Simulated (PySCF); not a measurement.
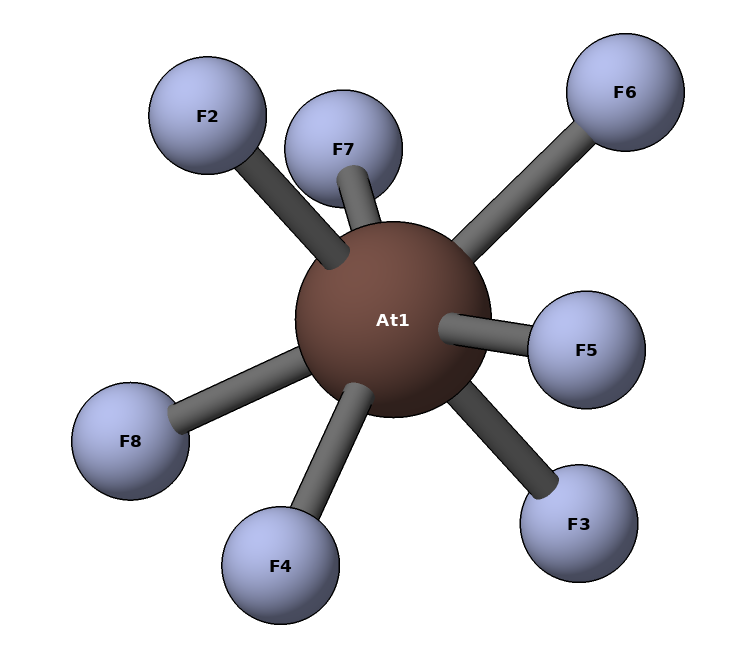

The questions are on atomic polar tensor charges. The computed structure is the end point of a PBE0/def2-SVP with core potentials optimisation. Method: RKS-based PBE0, At def2-SVP with ECP60, F def2-SVP; scalar-relativistic core potentials; density fitting (PySCF 2.14.0).

Give the atomic polar tensor charges atom by atom.

```
atom  value (e)
 At1       2.84
  F2      −0.44
  F3      −0.44
  F4      −0.39
  F5      −0.39
  F6      −0.39
  F7      −0.39
  F8      −0.39
```

Timing: the PySCF run behind this (8 atoms in its input) took 56 s of wall time on 4 threads (processor not recorded).
